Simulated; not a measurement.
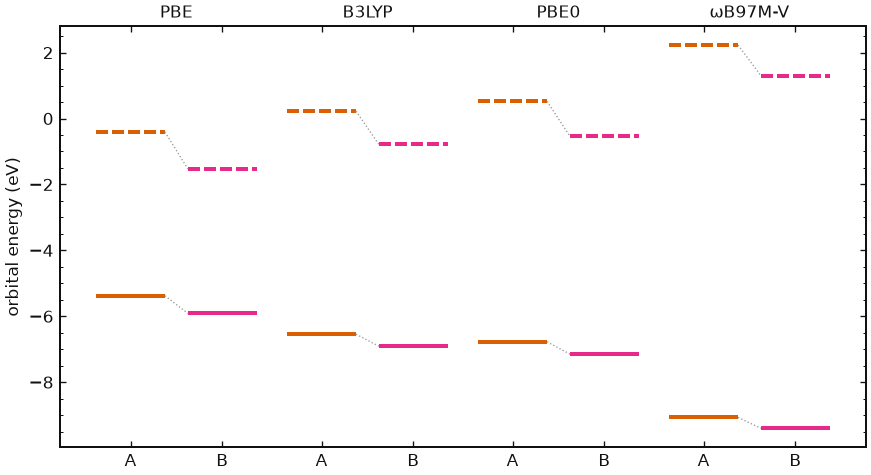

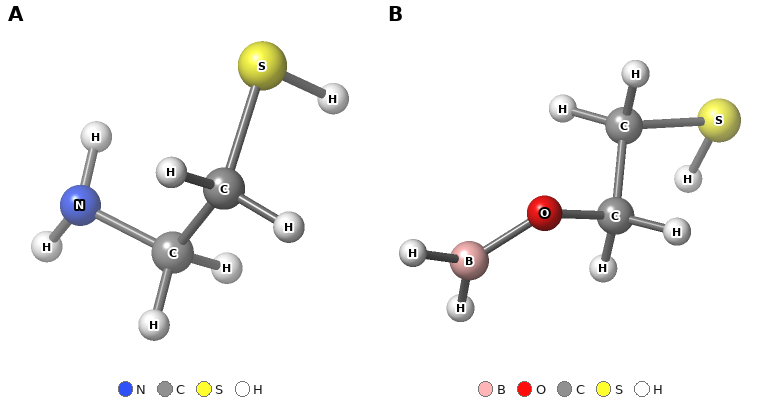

One change: A, C₂H₇NS (SMILES NCCS), becomes B, C₂H₇BOS (SMILES BOCCS). NH₂ on C is replaced by BH₂O (bound through O). HOMO (solid) and LUMO (dashed) computed in def2-TZVPP at PBE0-D4/def2-TZVP geometries, both minima by their frequencies, gas phase. Empty levels above zero depend strongly on the basis.

What does the change do to HOMO and LUMO?

PBE: the HOMO falls by 0.54 eV, the LUMO falls by 1.12 eV, and the separation goes from 4.97 to 4.39 eV. B3LYP: the HOMO falls by 0.37 eV, the LUMO falls by 1.01 eV, and the separation goes from 6.77 to 6.12 eV. PBE0: the HOMO falls by 0.37 eV, the LUMO falls by 1.06 eV, and the separation goes from 7.30 to 6.61 eV. ωB97M-V: the HOMO falls by 0.33 eV, the LUMO falls by 0.93 eV, and the separation goes from 11.30 to 10.70 eV.

Do the functionals agree on the effect?

They agree on the direction for both levels; the HOMO shift lies between −0.54 and −0.33 eV and the LUMO shift between −1.12 and −0.93 eV, while the separations themselves differ by up to 6.3 eV between functionals.

Note: one conformer of each flexible molecule.
